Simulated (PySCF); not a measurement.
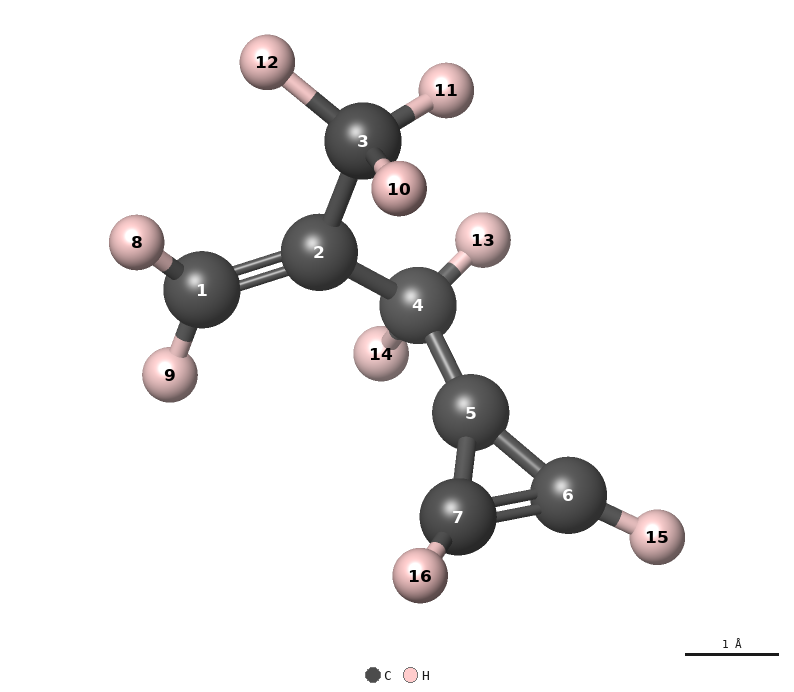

The view is orthographic, and the bar gives the scale. Charge +1, singlet. Geometry: a distorted geometry made from a computed GFN2-xTB structure, not a minimum.

Reconstruct the coordinates (Å) as seen: x to the right, y up, z towards the viewer, origin at the mean of the atomic positions.

```xyz
16
C7H9
C   -1.98   0.30  -0.06
C   -0.71   0.70  -0.05
C   -0.24   1.91   0.65
C    0.36   0.13  -0.90
C    0.93  -1.03  -0.33
C    1.98  -1.92  -0.16
C    0.79  -2.16   0.53
H   -2.69   0.81   0.56
H   -2.33  -0.62  -0.55
H    0.15   1.39   1.77
H    0.66   2.46   0.01
H   -1.27   2.76   0.75
H    1.06   0.84  -1.25
H   -0.04  -0.39  -1.86
H    2.95  -2.38  -0.40
H    0.38  -2.79   1.29
```

Cost: the PBE0/pcSseg-1 NMR shielding run behind this (16 atoms in its input) needed 48 s of wall time on one thread of Arm Neoverse N1, with a peak memory of 0.74 GiB. The host was shared, so the time is rough.
